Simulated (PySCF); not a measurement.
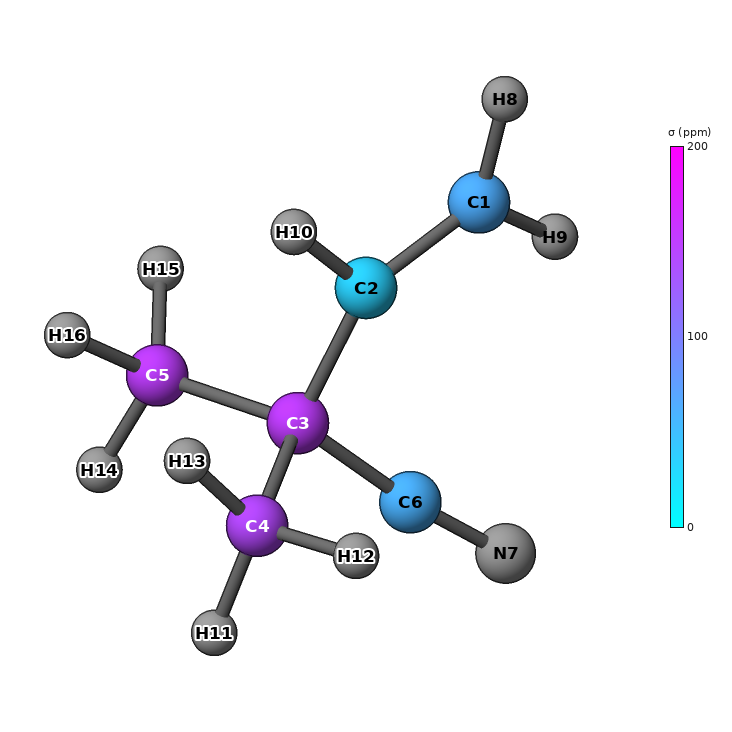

Atoms are coloured by their isotropic NMR shieldings (C only, the others grey). Geometry: a distorted geometry made from a computed GFN2-xTB structure, not a minimum. Properties computed with GIAO PBE0/pcSseg-1 NMR shielding, non-relativistic, gas phase (PySCF 2.14.0).

**Which C atom is the most shielded (lowest chemical shift)?**

C3 (151.0 ppm).

**Which C atom is the least shielded (highest chemical shift)?**

C2 (34.5 ppm).

**How wide is the range of C shifts?**

116.5 ppm.

List the isotropic NMR shieldings of the C atoms.

```
atom  σ (ppm)
  C1     62.6
  C2     34.5
  C3    151.0
  C4    142.7
  C5    150.5
  C6     59.8
```

Time and hardware: the PBE0/pcSseg-1 NMR shielding run behind this (16 atoms in its input) took 36 s on one thread of Arm Neoverse N1, with a peak memory of 0.68 GiB. The host was shared with other jobs, which can slow a run.
